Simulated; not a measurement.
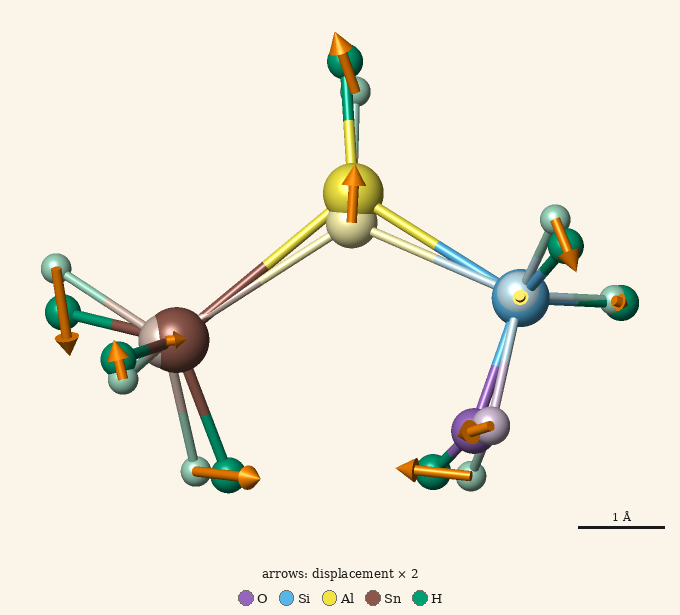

This is a relaxation of AlSnSiH7O (coarse preliminary run). The starting structure is drawn faded, the final one solid; orange arrows show the displacements, magnified 2 times. The two geometries are superimposed by the best rigid fit.

The picture is a ball-and-stick view, seen at a tilt.

The start comes from a force field.

Level of theory: RKS PBE-D4/def2-SVP. Settings: force threshold 0.03 eV/Å; at most 200 steps.

**Atoms of which element are displaced furthest, and by how much?**

Hydrogen: up to 0.63 Å, against 0.34 Å for aluminium.

**What did the optimiser do to the structure, and how much energy did it gain?**

After 13 geometry steps the energy has fallen by 7.93 kcal/mol. Largest force component: 2.4 eV/Å at the start, 0.025 eV/Å at the end. The largest move after the best rigid fit is that of an H atom, 0.63 Å. By element the largest moves are H 0.63 Å, Al 0.34 Å, O 0.30 Å, Sn 0.12 Å, Si 0.09 Å. Some distances before and after: Al–Sn 2.562 → 2.675 Å, Al–Si 2.359 → 2.472 Å, H–Sn 1.827 → 1.744 Å, O–Si 1.658 → 1.700 Å. Among the angles between lasting bonds that change: Si–Al–Sn 120.7° → 107.5°, Si–Al–H 117.9° → 128.6°, Al–Sn–H 111.3° → 119.0°. Among other motions, groups turn about Al–Sn by about 20°. The run took 18 s on 4 threads of Arm Neoverse V2, with other jobs on the host.
